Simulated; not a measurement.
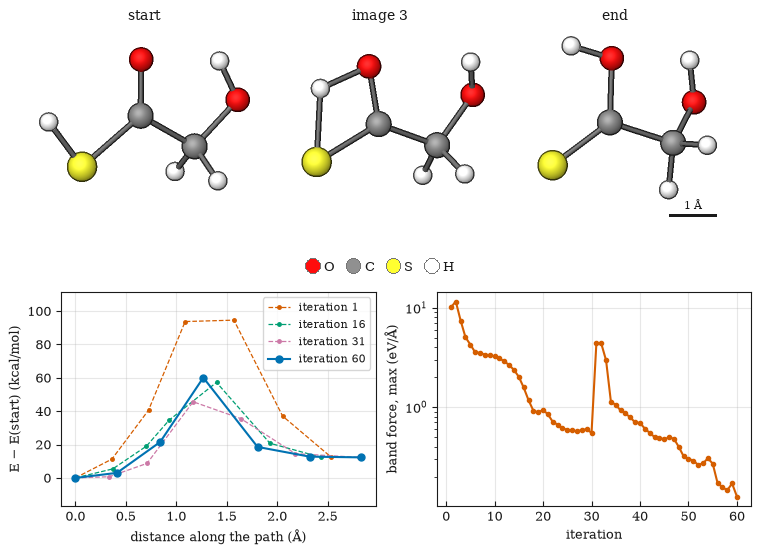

NEB run on C$_{2}$H$_{4}$O$_{2}$S. Images are numbered from 0 (start) to 6 (end). The plot follows the band through its iterations. Style: ball-and-stick. Shown at a tilt.

Method: RHF/STO-3G. Set-up: 5 movable images; climbing image; force threshold 0.05 eV/Å; iteration limit 60; optimiser FIRE; largest step 0.5 Å; starting path through a guess of the saddle point.

> Judge this run.

The result isn't final. The band hadn't converged when the run stopped after 60 iterations. The largest component of the band force went from 10 to 0.13 eV/Å. The barrier read from it is provisional, though the highest image hardly moved in the last two iterations. The step length is far from the usual. The first iteration put the highest image at 94.6 kcal/mol. Forward barrier 60.1 kcal/mol, backward barrier 47.8 kcal/mol, with image 3 at the top; the reaction energy is +12.3 kcal/mol.

Limits of the set-up: Hartree-Fock leaves out electron correlation; STO-3G is a minimal basis, so the numbers are rough.

Run time: the run behind this (9 atoms in its input) lasted 2.8 min of wall time on one thread of Arm Neoverse V1, with a peak memory of 0.085 GiB. Command: `dft run input.yaml --threads 1 --pin off --max-ram 2048MiB --backend cpu --events-out ev --progress --plain --runs-dir out`. The host was shared, and the program was a development build.
